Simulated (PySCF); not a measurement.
## Electronic structure of C6H5FS in real space

Input file:

```
{"job": {"kind": "uv", "xc": "CAM-B3LYP", "basis": "def2-SVPD", "dynamic": true, "nstates": 6, "ntriplets": 0}, "charge": 0, "multiplicity": 1}
F     -2.909220     0.630433     0.564371
C     -1.620081     0.302577     0.481506
C     -0.660473     1.305454     0.450339
C      0.685638     0.960400     0.363720
C      1.074622    -0.383189     0.309496
S      2.761587    -0.898546     0.197758
C      0.088464    -1.377980     0.342553
C     -1.257706    -1.037847     0.428084
H     -0.974286     2.349902     0.493629
H      1.437710     1.752227     0.337965
H      3.303451     0.335703     0.226521
H      0.375012    -2.431645     0.302041
H     -2.033846    -1.804892     0.454923
```

Command:

```sh
OMP_NUM_THREADS=1 python probes_run.py task.json out
```

Geometry: PBE0-D3(BJ)/def2-SVP.

All numbers below come from CAM-B3LYP/def2-SVPD, SCF density, gas phase (PySCF).

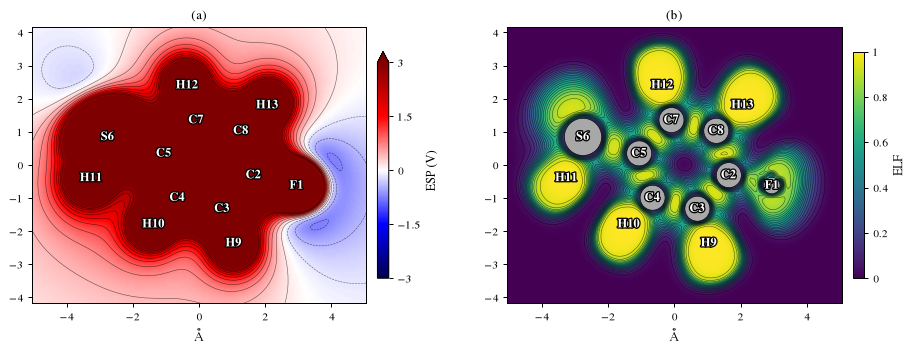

Figure 1. (a) electrostatic potential; (b) ELF on the molecular plane. Grey discs cover the atomic cores in the ELF map.

Q: Describe what can be read from this map.

A: Atoms in the plane: F, C, S and H. C–F (1.33 Å): the ELF peaks at about 0.85 between the atoms; a polar covalent bond. C–C (1.39 Å): the ELF peaks at about 0.95 between the atoms: a covalent bond. C–S (1.77 Å): the ELF peaks at about 0.95 between the atoms: localised, covalent bonding. C–H (1.09 Å): the ELF climbs to about 1 towards the hydrogen, as it does in any bond to H: an ordinary covalent bond to hydrogen. S–H (1.35 Å): the ELF climbs to about 1 towards the hydrogen. The ELF also peaks beside F1 and S6, away from the bonds: lone-pair regions. In this plane, outside the dense part of the molecule, the potential is most negative (−0.7 V) near F1.

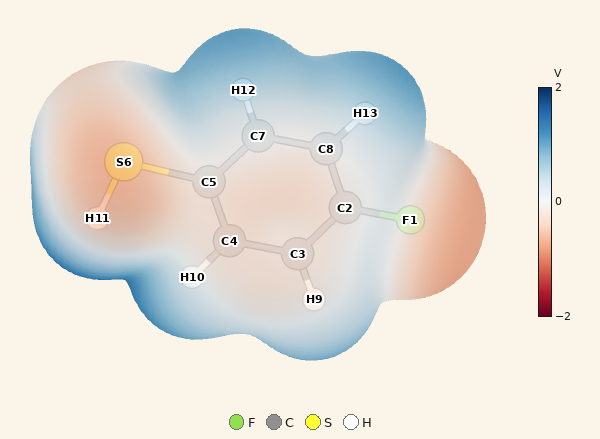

Figure 2. The molecular electrostatic potential painted on the density surface at 0.002 e/bohr³, seen at a tilt; red is negative and blue positive.

Q: Which sites attract a positive test charge, and which a negative one?

A: A positive charge is drawn to the negative regions and a negative charge to the positive ones. The most negative region (about −0.8 V) lies over F1 and S6, the most positive (about +1.6 V) over H11.

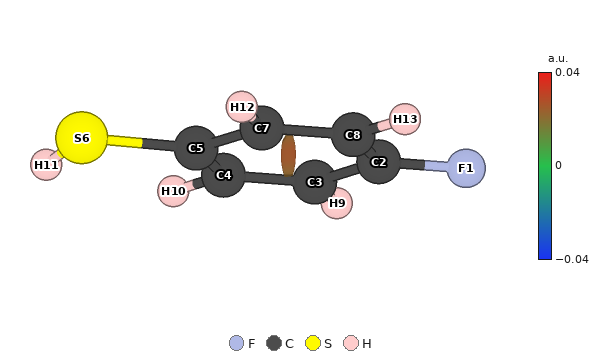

Figure 3. Non-covalent interaction (NCI) plot: the surface where the reduced density gradient is 0.4, for densities under 0.05 a.u., coloured by sign(λ₂)ρ; seen from one side.

Q: What holds or crowds the atoms apart from the covalent bonds?

A: Inside the ring or cage of C2, C3, C4, C5, C7 and C8: steric crowding (red).

Run time: the TDDFT CAM-B3LYP/def2-SVPD run behind this (13 atoms in its input) took 84 s on one thread of Arm Neoverse N1, with a peak memory of 0.98 GiB. The host was shared with other jobs, which can slow a run.
